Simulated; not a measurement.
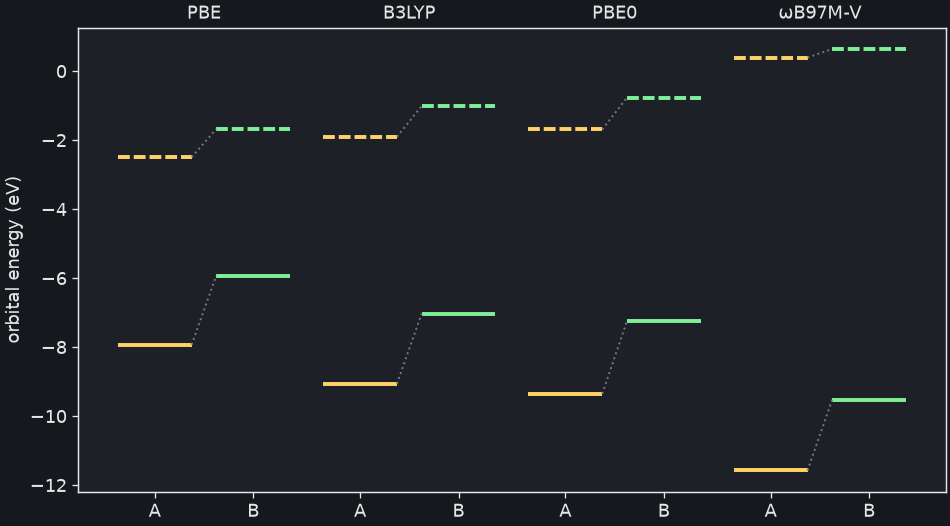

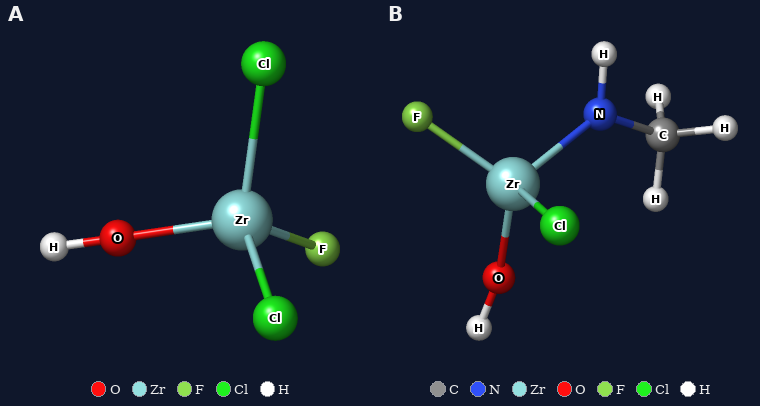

One change: A, ZrHOCl₂F (SMILES [OH][Zr]([F])([Cl])[Cl]), becomes B, CH₅ClFNOZr (SMILES C[NH][Zr@]([OH])([F])[Cl]). Cl on Zr is replaced by CH₄N (bound through N). HOMO (solid) and LUMO (dashed) computed in def2-TZVPP at PBE0-D4/def2-TZVP geometries, both minima by their frequencies, gas phase. Empty levels above zero depend strongly on the basis.

### What does the change do to HOMO and LUMO?

PBE: the HOMO rises by 2.00 eV, the LUMO rises by 0.82 eV, and the separation goes from 5.44 to 4.25 eV. B3LYP: the HOMO rises by 2.03 eV, the LUMO rises by 0.89 eV, and the separation goes from 7.16 to 6.02 eV. PBE0: the HOMO rises by 2.10 eV, the LUMO rises by 0.92 eV, and the separation goes from 7.66 to 6.48 eV. ωB97M-V: the HOMO rises by 2.05 eV, the LUMO rises by 0.25 eV, and the separation goes from 11.97 to 10.17 eV.

### Do the functionals agree on the effect?

They agree on the direction for both levels; the HOMO shift lies between 2.00 and 2.10 eV and the LUMO shift between 0.25 and 0.92 eV, while the separations themselves differ by up to 6.5 eV between functionals.

Caveats: core potentials past krypton; one conformer of each flexible molecule.
